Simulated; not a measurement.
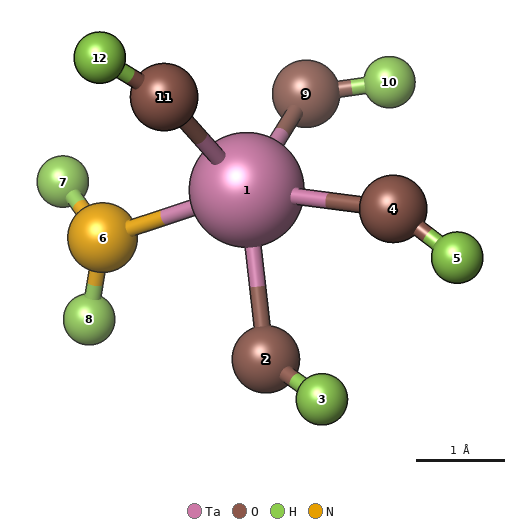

Fig. 1: The input geometry (ball-and-stick view, seen at a tilt; atoms are numbered from 1 in the order of the input). Sticks mark near contacts.

**TaNH6O4: molecular dynamics (part 1 of 5)**

The run: molecular dynamics of TaNH6O4. Method and program: RKS PBE/def2-SVP.

It belongs to a series of runs on one base structure; here: dynamics from the last frame of an earlier run. Figures and captions count atoms from 1; the log counts them from 0 in places.

**The input**
```yaml
crystal:
  periodic: [false, false, false]
  atoms:
    - { symbol: Ta, position_ang: [-0.150421, -0.059231, -0.039047] }
    - { symbol: O, position_ang: [1.792208, -0.074397, -0.044401] }
    - { symbol: H, position_ang: [2.297742, -0.41073, 0.782939] }
    - { symbol: O, position_ang: [0.226633, -0.237677, 1.891976] }
    - { symbol: H, position_ang: [0.856107, -0.152726, 2.589307] }
    - { symbol: "N", position_ang: [0.230656, 0.083791, -2.022277] }
    - { symbol: H, position_ang: [-0.432381, 0.564727, -2.693891] }
    - { symbol: H, position_ang: [1.148922, 0.274756, -2.416994] }
    - { symbol: O, position_ang: [-1.10493, 1.669199, -0.032271] }
    - { symbol: H, position_ang: [-1.124531, 2.103856, 0.820298] }
    - { symbol: O, position_ang: [-1.353785, -1.497232, -0.203469] }
    - { symbol: H, position_ang: [-1.901736, -2.186424, -0.604924] }
basis:
  gaussian: { orbitals: def2-SVP }
hamiltonian:
  xc: pbe
md:
  timestep: 0.25
  n_steps: 250
  ensemble: nvt_langevin
  temperature: 500.0
  initial_velocities: maxwell_boltzmann
  seed: 673624
  friction: 0.02
  temperature_schedule:
    - { n_steps: 62, end_temperature: 500.0 }
    - { n_steps: 188, end_temperature: 1000.0 }
```

Run on 4 threads of Arm Neoverse V2, 24 GiB of memory available, shared host.

Command:
```bash
dft run input.yaml --threads 4 --pin off --max-ram 5120MiB --backend cpu --events-out ev --progress --plain --runs-dir out
```

**The program's output**
```
Engine: dft, aarch64-unknown-linux-gnu
Functional definition: PBE
  parameter kappa = 0.804
  parameter beta = 0.06672455060314922
  exchange = pbe_x(kappa = kappa, mu = beta*pi^2/3)
  correlation = pbe_c(beta = beta)
1396 factors; their error is unknown
mean field evaluation 1: about -11287.2652 eV, gradient 1.3e2 eV
mean field evaluation 2: about -11055.2769 eV, gradient 3.3e2 eV
mean field evaluation 4: about -11314.8434 eV, gradient 3.0e1 eV
mean field evaluation 8: about -11316.6141 eV, gradient 8.3e-1 eV
mean field evaluation 16: about -11316.5604 eV, gradient 1.8e-3 eV
mean field -11316.56035451 eV, -415.8759223881 hartree, gradient 1.1e-5 eV, S^2 0.000000; 0 other end points of the search recorded, 0 dependent functions left out
the calculation of the forces begins
reference -11316.56042140 eV, -415.8759248462 hartree; 29, 29 occupied and 103, 103 virtual orbitals, 1396 factors
md step     0: t =     0.00 fs  T =   458.3 K (target 500.0 K)  F+E_penalty+E_count = -11316.56035451 eV  E_kin = 0.710930 eV  (32 SCF iters)
these checks for a lower state are left out or cut short: starts, cluster_reference, orbital_swaps, neighbouring_geometries, increment
1396 factors; their error is unknown
mean field -11316.59057867 eV, -415.8770331055 hartree, gradient 1.3e-5 eV, S^2 0.000000; 0 other end points of the search recorded, 0 dependent functions left out
the calculation of the forces begins
reference -11316.59064558 eV, -415.8770355644 hartree; 29, 29 occupied and 103, 103 virtual orbitals, 1396 factors
md step     1: t =     0.25 fs  T =   476.4 K (target 500.0 K)  F+E_penalty+E_count = -11316.59057867 eV  E_kin = 0.738947 eV  (33 SCF iters)
[... from here on the SCF iterations and repeated set-up lines of each step are left out, up to the last step ...]
md step     2: t =     0.50 fs  T =   489.3 K (target 500.0 K)  F+E_penalty+E_count = -11316.61489701 eV  E_kin = 0.758980 eV  (33 SCF iters)
md step     3: t =     0.75 fs  T =   511.5 K (target 500.0 K)  F+E_penalty+E_count = -11316.63007600 eV  E_kin = 0.793323 eV  (33 SCF iters)
md step     4: t =     1.00 fs  T =   519.7 K (target 500.0 K)  F+E_penalty+E_count = -11316.63209789 eV  E_kin = 0.806131 eV  (33 SCF iters)
md step     5: t =     1.25 fs  T =   491.8 K (target 500.0 K)  F+E_penalty+E_count = -11316.62040843 eV  E_kin = 0.762764 eV  (33 SCF iters)
md step     6: t =     1.50 fs  T =   493.4 K (target 500.0 K)  F+E_penalty+E_count = -11316.59613009 eV  E_kin = 0.765261 eV  (32 SCF iters)
md step     7: t =     1.75 fs  T =   502.3 K (target 500.0 K)  F+E_penalty+E_count = -11316.56064373 eV  E_kin = 0.779074 eV  (33 SCF iters)
md step     8: t =     2.00 fs  T =   468.6 K (target 500.0 K)  F+E_penalty+E_count = -11316.51754891 eV  E_kin = 0.726831 eV  (33 SCF iters)
md step     9: t =     2.25 fs  T =   414.8 K (target 500.0 K)  F+E_penalty+E_count = -11316.47241652 eV  E_kin = 0.643441 eV  (32 SCF iters)
md step    10: t =     2.50 fs  T =   385.0 K (target 500.0 K)  F+E_penalty+E_count = -11316.43149318 eV  E_kin = 0.597240 eV  (33 SCF iters)
md step    11: t =     2.75 fs  T =   378.8 K (target 500.0 K)  F+E_penalty+E_count = -11316.40119609 eV  E_kin = 0.587553 eV  (33 SCF iters)
md step    12: t =     3.00 fs  T =   335.5 K (target 500.0 K)  F+E_penalty+E_count = -11316.38457489 eV  E_kin = 0.520376 eV  (32 SCF iters)
md step    13: t =     3.25 fs  T =   354.8 K (target 500.0 K)  F+E_penalty+E_count = -11316.38325800 eV  E_kin = 0.550353 eV  (32 SCF iters)
md step    14: t =     3.50 fs  T =   342.7 K (target 500.0 K)  F+E_penalty+E_count = -11316.39872091 eV  E_kin = 0.531615 eV  (31 SCF iters)
md step    15: t =     3.75 fs  T =   370.4 K (target 500.0 K)  F+E_penalty+E_count = -11316.42649675 eV  E_kin = 0.574605 eV  (32 SCF iters)
md step    16: t =     4.00 fs  T =   393.9 K (target 500.0 K)  F+E_penalty+E_count = -11316.46031799 eV  E_kin = 0.610909 eV  (31 SCF iters)
md step    17: t =     4.25 fs  T =   434.1 K (target 500.0 K)  F+E_penalty+E_count = -11316.49506417 eV  E_kin = 0.673280 eV  (33 SCF iters)
md step    18: t =     4.50 fs  T =   459.6 K (target 500.0 K)  F+E_penalty+E_count = -11316.52716450 eV  E_kin = 0.712822 eV  (33 SCF iters)
md step    19: t =     4.75 fs  T =   492.1 K (target 500.0 K)  F+E_penalty+E_count = -11316.55232837 eV  E_kin = 0.763361 eV  (33 SCF iters)
md step    20: t =     5.00 fs  T =   500.3 K (target 500.0 K)  F+E_penalty+E_count = -11316.56558486 eV  E_kin = 0.776097 eV  (33 SCF iters)
md step    21: t =     5.25 fs  T =   498.3 K (target 500.0 K)  F+E_penalty+E_count = -11316.56584419 eV  E_kin = 0.772890 eV  (32 SCF iters)
md step    22: t =     5.50 fs  T =   507.6 K (target 500.0 K)  F+E_penalty+E_count = -11316.55428854 eV  E_kin = 0.787291 eV  (33 SCF iters)
md step    23: t =     5.75 fs  T =   501.4 K (target 500.0 K)  F+E_penalty+E_count = -11316.53290122 eV  E_kin = 0.777779 eV  (32 SCF iters)
md step    24: t =     6.00 fs  T =   499.4 K (target 500.0 K)  F+E_penalty+E_count = -11316.50361440 eV  E_kin = 0.774588 eV  (33 SCF iters)
md step    25: t =     6.25 fs  T =   473.0 K (target 500.0 K)  F+E_penalty+E_count = -11316.46941160 eV  E_kin = 0.733670 eV  (33 SCF iters)
md step    26: t =     6.50 fs  T =   469.5 K (target 500.0 K)  F+E_penalty+E_count = -11316.43260465 eV  E_kin = 0.728312 eV  (33 SCF iters)
md step    27: t =     6.75 fs  T =   450.5 K (target 500.0 K)  F+E_penalty+E_count = -11316.39623322 eV  E_kin = 0.698711 eV  (32 SCF iters)
md step    28: t =     7.00 fs  T =   427.3 K (target 500.0 K)  F+E_penalty+E_count = -11316.36479242 eV  E_kin = 0.662788 eV  (32 SCF iters)
md step    29: t =     7.25 fs  T =   412.3 K (target 500.0 K)  F+E_penalty+E_count = -11316.33945988 eV  E_kin = 0.639568 eV  (32 SCF iters)
md step    30: t =     7.50 fs  T =   369.8 K (target 500.0 K)  F+E_penalty+E_count = -11316.32044218 eV  E_kin = 0.573622 eV  (32 SCF iters)
md step    31: t =     7.75 fs  T =   345.6 K (target 500.0 K)  F+E_penalty+E_count = -11316.30951071 eV  E_kin = 0.536130 eV  (33 SCF iters)
md step    32: t =     8.00 fs  T =   335.9 K (target 500.0 K)  F+E_penalty+E_count = -11316.30787911 eV  E_kin = 0.521061 eV  (33 SCF iters)
md step    33: t =     8.25 fs  T =   356.5 K (target 500.0 K)  F+E_penalty+E_count = -11316.31814805 eV  E_kin = 0.552897 eV  (33 SCF iters)
md step    34: t =     8.50 fs  T =   395.8 K (target 500.0 K)  F+E_penalty+E_count = -11316.33927523 eV  E_kin = 0.613926 eV  (33 SCF iters)
md step    35: t =     8.75 fs  T =   414.4 K (target 500.0 K)  F+E_penalty+E_count = -11316.36564112 eV  E_kin = 0.642796 eV  (32 SCF iters)
md step    36: t =     9.00 fs  T =   437.9 K (target 500.0 K)  F+E_penalty+E_count = -11316.39577054 eV  E_kin = 0.679239 eV  (32 SCF iters)
md step    37: t =     9.25 fs  T =   478.9 K (target 500.0 K)  F+E_penalty+E_count = -11316.42680534 eV  E_kin = 0.742882 eV  (32 SCF iters)
md step    38: t =     9.50 fs  T =   475.4 K (target 500.0 K)  F+E_penalty+E_count = -11316.45515481 eV  E_kin = 0.737404 eV  (32 SCF iters)
md step    39: t =     9.75 fs  T =   477.3 K (target 500.0 K)  F+E_penalty+E_count = -11316.47908039 eV  E_kin = 0.740321 eV  (32 SCF iters)
md step    40: t =    10.00 fs  T =   490.8 K (target 500.0 K)  F+E_penalty+E_count = -11316.49544504 eV  E_kin = 0.761343 eV  (33 SCF iters)
md step    41: t =    10.25 fs  T =   514.5 K (target 500.0 K)  F+E_penalty+E_count = -11316.50088125 eV  E_kin = 0.798087 eV  (32 SCF iters)
md step    42: t =    10.50 fs  T =   512.5 K (target 500.0 K)  F+E_penalty+E_count = -11316.49281490 eV  E_kin = 0.794924 eV  (32 SCF iters)
md step    43: t =    10.75 fs  T =   498.7 K (target 500.0 K)  F+E_penalty+E_count = -11316.46930868 eV  E_kin = 0.773511 eV  (32 SCF iters)
md step    44: t =    11.00 fs  T =   473.6 K (target 500.0 K)  F+E_penalty+E_count = -11316.43197806 eV  E_kin = 0.734566 eV  (32 SCF iters)
md step    45: t =    11.25 fs  T =   412.4 K (target 500.0 K)  F+E_penalty+E_count = -11316.38671587 eV  E_kin = 0.639670 eV  (32 SCF iters)
md step    46: t =    11.50 fs  T =   369.4 K (target 500.0 K)  F+E_penalty+E_count = -11316.33843573 eV  E_kin = 0.573039 eV  (32 SCF iters)
md step    47: t =    11.75 fs  T =   336.5 K (target 500.0 K)  F+E_penalty+E_count = -11316.28835225 eV  E_kin = 0.521941 eV  (31 SCF iters)
md step    48: t =    12.00 fs  T =   325.8 K (target 500.0 K)  F+E_penalty+E_count = -11316.24098023 eV  E_kin = 0.505370 eV  (32 SCF iters)
md step    49: t =    12.25 fs  T =   294.7 K (target 500.0 K)  F+E_penalty+E_count = -11316.20667890 eV  E_kin = 0.457192 eV  (31 SCF iters)
md step    50: t =    12.50 fs  T =   312.5 K (target 500.0 K)  F+E_penalty+E_count = -11316.19082700 eV  E_kin = 0.484653 eV  (33 SCF iters)
md step    51: t =    12.75 fs  T =   311.2 K (target 500.0 K)  F+E_penalty+E_count = -11316.19331162 eV  E_kin = 0.482692 eV  (33 SCF iters)
md step    52: t =    13.00 fs  T =   318.3 K (target 500.0 K)  F+E_penalty+E_count = -11316.21312930 eV  E_kin = 0.493680 eV  (33 SCF iters)
md step    53: t =    13.25 fs  T =   318.2 K (target 500.0 K)  F+E_penalty+E_count = -11316.24746307 eV  E_kin = 0.493606 eV  (33 SCF iters)
md step    54: t =    13.50 fs  T =   340.8 K (target 500.0 K)  F+E_penalty+E_count = -11316.28899337 eV  E_kin = 0.528684 eV  (33 SCF iters)
md step    55: t =    13.75 fs  T =   356.8 K (target 500.0 K)  F+E_penalty+E_count = -11316.33018594 eV  E_kin = 0.553420 eV  (33 SCF iters)
md step    56: t =    14.00 fs  T =   339.3 K (target 500.0 K)  F+E_penalty+E_count = -11316.36539773 eV  E_kin = 0.526265 eV  (33 SCF iters)
md step    57: t =    14.25 fs  T =   351.5 K (target 500.0 K)  F+E_penalty+E_count = -11316.39073824 eV  E_kin = 0.545149 eV  (33 SCF iters)
md step    58: t =    14.50 fs  T =   369.4 K (target 500.0 K)  F+E_penalty+E_count = -11316.40399357 eV  E_kin = 0.572924 eV  (33 SCF iters)
md step    59: t =    14.75 fs  T =   376.7 K (target 500.0 K)  F+E_penalty+E_count = -11316.40592587 eV  E_kin = 0.584361 eV  (33 SCF iters)
md step    60: t =    15.00 fs  T =   351.1 K (target 500.0 K)  F+E_penalty+E_count = -11316.39720736 eV  E_kin = 0.544656 eV  (34 SCF iters)
md step    61: t =    15.25 fs  T =   331.8 K (target 500.0 K)  F+E_penalty+E_count = -11316.37970444 eV  E_kin = 0.514671 eV  (33 SCF iters)
md step    62: t =    15.50 fs  T =   328.0 K (target 500.0 K)  F+E_penalty+E_count = -11316.35423094 eV  E_kin = 0.508838 eV  (34 SCF iters)
md step    63: t =    15.75 fs  T =   296.9 K (target 501.3 K)  F+E_penalty+E_count = -11316.32229958 eV  E_kin = 0.460466 eV  (33 SCF iters)
md step    64: t =    16.00 fs  T =   277.2 K (target 504.0 K)  F+E_penalty+E_count = -11316.28674568 eV  E_kin = 0.430005 eV  (33 SCF iters)
md step    65: t =    16.25 fs  T =   263.6 K (target 506.6 K)  F+E_penalty+E_count = -11316.25214808 eV  E_kin = 0.408930 eV  (34 SCF iters)
md step    66: t =    16.50 fs  T =   236.7 K (target 509.3 K)  F+E_penalty+E_count = -11316.22259651 eV  E_kin = 0.367192 eV  (34 SCF iters)
md step    67: t =    16.75 fs  T =   236.8 K (target 512.0 K)  F+E_penalty+E_count = -11316.20146231 eV  E_kin = 0.367309 eV  (34 SCF iters)
md step    68: t =    17.00 fs  T =   237.8 K (target 514.6 K)  F+E_penalty+E_count = -11316.19207666 eV  E_kin = 0.368798 eV  (33 SCF iters)
md step    69: t =    17.25 fs  T =   219.8 K (target 517.3 K)  F+E_penalty+E_count = -11316.19571902 eV  E_kin = 0.340973 eV  (33 SCF iters)
md step    70: t =    17.50 fs  T =   247.1 K (target 519.9 K)  F+E_penalty+E_count = -11316.21356221 eV  E_kin = 0.383281 eV  (33 SCF iters)
md step    71: t =    17.75 fs  T =   279.3 K (target 522.6 K)  F+E_penalty+E_count = -11316.24237081 eV  E_kin = 0.433205 eV  (33 SCF iters)
md step    72: t =    18.00 fs  T =   310.4 K (target 525.3 K)  F+E_penalty+E_count = -11316.27843634 eV  E_kin = 0.481512 eV  (34 SCF iters)
md step    73: t =    18.25 fs  T =   335.0 K (target 527.9 K)  F+E_penalty+E_count = -11316.31801224 eV  E_kin = 0.519552 eV  (33 SCF iters)
md step    74: t =    18.50 fs  T =   376.4 K (target 530.6 K)  F+E_penalty+E_count = -11316.35773478 eV  E_kin = 0.583911 eV  (33 SCF iters)
md step    75: t =    18.75 fs  T =   419.9 K (target 533.2 K)  F+E_penalty+E_count = -11316.39185363 eV  E_kin = 0.651244 eV  (33 SCF iters)
md step    76: t =    19.00 fs  T =   439.3 K (target 535.9 K)  F+E_penalty+E_count = -11316.41623148 eV  E_kin = 0.681483 eV  (32 SCF iters)
md step    77: t =    19.25 fs  T =   437.5 K (target 538.6 K)  F+E_penalty+E_count = -11316.42696094 eV  E_kin = 0.678550 eV  (32 SCF iters)
md step    78: t =    19.50 fs  T =   435.1 K (target 541.2 K)  F+E_penalty+E_count = -11316.42284313 eV  E_kin = 0.674910 eV  (32 SCF iters)
md step    79: t =    19.75 fs  T =   433.6 K (target 543.9 K)  F+E_penalty+E_count = -11316.40787133 eV  E_kin = 0.672593 eV  (32 SCF iters)
md step    80: t =    20.00 fs  T =   424.7 K (target 546.5 K)  F+E_penalty+E_count = -11316.38433908 eV  E_kin = 0.658731 eV  (32 SCF iters)
md step    81: t =    20.25 fs  T =   441.3 K (target 549.2 K)  F+E_penalty+E_count = -11316.35471859 eV  E_kin = 0.684470 eV  (32 SCF iters)
md step    82: t =    20.50 fs  T =   421.0 K (target 551.9 K)  F+E_penalty+E_count = -11316.32587789 eV  E_kin = 0.652966 eV  (33 SCF iters)
md step    83: t =    20.75 fs  T =   388.8 K (target 554.5 K)  F+E_penalty+E_count = -11316.30530749 eV  E_kin = 0.603062 eV  (32 SCF iters)
md step    84: t =    21.00 fs  T =   393.4 K (target 557.2 K)  F+E_penalty+E_count = -11316.29739946 eV  E_kin = 0.610185 eV  (32 SCF iters)
md step    85: t =    21.25 fs  T =   357.5 K (target 559.8 K)  F+E_penalty+E_count = -11316.30131811 eV  E_kin = 0.554457 eV  (33 SCF iters)
md step    86: t =    21.50 fs  T =   343.0 K (target 562.5 K)  F+E_penalty+E_count = -11316.31597112 eV  E_kin = 0.532048 eV  (33 SCF iters)
md step    87: t =    21.75 fs  T =   342.4 K (target 565.2 K)  F+E_penalty+E_count = -11316.33860731 eV  E_kin = 0.531080 eV  (33 SCF iters)
md step    88: t =    22.00 fs  T =   356.8 K (target 567.8 K)  F+E_penalty+E_count = -11316.36585042 eV  E_kin = 0.553382 eV  (33 SCF iters)
md step    89: t =    22.25 fs  T =   366.9 K (target 570.5 K)  F+E_penalty+E_count = -11316.39541418 eV  E_kin = 0.569080 eV  (33 SCF iters)
md step    90: t =    22.50 fs  T =   407.5 K (target 573.1 K)  F+E_penalty+E_count = -11316.42416501 eV  E_kin = 0.632125 eV  (33 SCF iters)
md step    91: t =    22.75 fs  T =   434.6 K (target 575.8 K)  F+E_penalty+E_count = -11316.44820816 eV  E_kin = 0.674095 eV  (33 SCF iters)
md step    92: t =    23.00 fs  T =   425.6 K (target 578.5 K)  F+E_penalty+E_count = -11316.46372199 eV  E_kin = 0.660224 eV  (33 SCF iters)
md step    93: t =    23.25 fs  T =   445.7 K (target 581.1 K)  F+E_penalty+E_count = -11316.46976088 eV  E_kin = 0.691349 eV  (33 SCF iters)
md step    94: t =    23.50 fs  T =   455.0 K (target 583.8 K)  F+E_penalty+E_count = -11316.46711408 eV  E_kin = 0.705698 eV  (33 SCF iters)
md step    95: t =    23.75 fs  T =   474.2 K (target 586.4 K)  F+E_penalty+E_count = -11316.45772560 eV  E_kin = 0.735500 eV  (33 SCF iters)
md step    96: t =    24.00 fs  T =   466.9 K (target 589.1 K)  F+E_penalty+E_count = -11316.44417601 eV  E_kin = 0.724166 eV  (33 SCF iters)
md step    97: t =    24.25 fs  T =   481.0 K (target 591.8 K)  F+E_penalty+E_count = -11316.42724280 eV  E_kin = 0.746112 eV  (33 SCF iters)
md step    98: t =    24.50 fs  T =   494.8 K (target 594.4 K)  F+E_penalty+E_count = -11316.40816116 eV  E_kin = 0.767427 eV  (33 SCF iters)
md step    99: t =    24.75 fs  T =   492.2 K (target 597.1 K)  F+E_penalty+E_count = -11316.38883874 eV  E_kin = 0.763398 eV  (33 SCF iters)
md step   100: t =    25.00 fs  T =   537.5 K (target 599.7 K)  F+E_penalty+E_count = -11316.36995472 eV  E_kin = 0.833743 eV  (33 SCF iters)
md step   101: t =    25.25 fs  T =   551.7 K (target 602.4 K)  F+E_penalty+E_count = -11316.35402970 eV  E_kin = 0.855749 eV  (33 SCF iters)
md step   102: t =    25.50 fs  T =   534.1 K (target 605.1 K)  F+E_penalty+E_count = -11316.34225773 eV  E_kin = 0.828516 eV  (33 SCF iters)
md step   103: t =    25.75 fs  T =   508.6 K (target 607.7 K)  F+E_penalty+E_count = -11316.33624384 eV  E_kin = 0.788896 eV  (33 SCF iters)
md step   104: t =    26.00 fs  T =   500.9 K (target 610.4 K)  F+E_penalty+E_count = -11316.33699718 eV  E_kin = 0.776892 eV  (32 SCF iters)
md step   105: t =    26.25 fs  T =   484.1 K (target 613.0 K)  F+E_penalty+E_count = -11316.34318394 eV  E_kin = 0.750844 eV  (33 SCF iters)
md step   106: t =    26.50 fs  T =   488.5 K (target 615.7 K)  F+E_penalty+E_count = -11316.35549054 eV  E_kin = 0.757647 eV  (33 SCF iters)
md step   107: t =    26.75 fs  T =   504.4 K (target 618.4 K)  F+E_penalty+E_count = -11316.37419864 eV  E_kin = 0.782336 eV  (33 SCF iters)
md step   108: t =    27.00 fs  T =   526.0 K (target 621.0 K)  F+E_penalty+E_count = -11316.39817699 eV  E_kin = 0.815902 eV  (33 SCF iters)
md step   109: t =    27.25 fs  T =   517.7 K (target 623.7 K)  F+E_penalty+E_count = -11316.42489690 eV  E_kin = 0.802959 eV  (33 SCF iters)
md step   110: t =    27.50 fs  T =   540.0 K (target 626.3 K)  F+E_penalty+E_count = -11316.45342795 eV  E_kin = 0.837607 eV  (33 SCF iters)
md step   111: t =    27.75 fs  T =   532.4 K (target 629.0 K)  F+E_penalty+E_count = -11316.48130399 eV  E_kin = 0.825757 eV  (33 SCF iters)
md step   112: t =    28.00 fs  T =   537.8 K (target 631.6 K)  F+E_penalty+E_count = -11316.50508614 eV  E_kin = 0.834180 eV  (32 SCF iters)
md step   113: t =    28.25 fs  T =   536.7 K (target 634.3 K)  F+E_penalty+E_count = -11316.52079752 eV  E_kin = 0.832483 eV  (32 SCF iters)
md step   114: t =    28.50 fs  T =   585.8 K (target 637.0 K)  F+E_penalty+E_count = -11316.52799813 eV  E_kin = 0.908697 eV  (32 SCF iters)
md step   115: t =    28.75 fs  T =   539.3 K (target 639.6 K)  F+E_penalty+E_count = -11316.52647260 eV  E_kin = 0.836487 eV  (32 SCF iters)
md step   116: t =    29.00 fs  T =   520.7 K (target 642.3 K)  F+E_penalty+E_count = -11316.51813086 eV  E_kin = 0.807735 eV  (31 SCF iters)
md step   117: t =    29.25 fs  T =   512.6 K (target 644.9 K)  F+E_penalty+E_count = -11316.50529366 eV  E_kin = 0.795110 eV  (33 SCF iters)
md step   118: t =    29.50 fs  T =   486.9 K (target 647.6 K)  F+E_penalty+E_count = -11316.49069458 eV  E_kin = 0.755220 eV  (33 SCF iters)
md step   119: t =    29.75 fs  T =   480.4 K (target 650.3 K)  F+E_penalty+E_count = -11316.47501555 eV  E_kin = 0.745233 eV  (33 SCF iters)
md step   120: t =    30.00 fs  T =   483.1 K (target 652.9 K)  F+E_penalty+E_count = -11316.45839602 eV  E_kin = 0.749393 eV  (33 SCF iters)
md step   121: t =    30.25 fs  T =   486.5 K (target 655.6 K)  F+E_penalty+E_count = -11316.44361836 eV  E_kin = 0.754610 eV  (33 SCF iters)
md step   122: t =    30.50 fs  T =   475.5 K (target 658.2 K)  F+E_penalty+E_count = -11316.43221812 eV  E_kin = 0.737573 eV  (33 SCF iters)
md step   123: t =    30.75 fs  T =   496.8 K (target 660.9 K)  F+E_penalty+E_count = -11316.42568573 eV  E_kin = 0.770566 eV  (33 SCF iters)
md step   124: t =    31.00 fs  T =   490.9 K (target 663.6 K)  F+E_penalty+E_count = -11316.42642920 eV  E_kin = 0.761486 eV  (34 SCF iters)
md step   125: t =    31.25 fs  T =   493.2 K (target 666.2 K)  F+E_penalty+E_count = -11316.43433954 eV  E_kin = 0.765018 eV  (33 SCF iters)
md step   126: t =    31.50 fs  T =   493.5 K (target 668.9 K)  F+E_penalty+E_count = -11316.44336732 eV  E_kin = 0.765453 eV  (33 SCF iters)
```

Cost: the PBE/def2-SVP dynamics run behind this (12 atoms in its input) took 6.4 min of wall time on 4 threads of Arm Neoverse V2. The machine was shared with other jobs. The program was a development build.
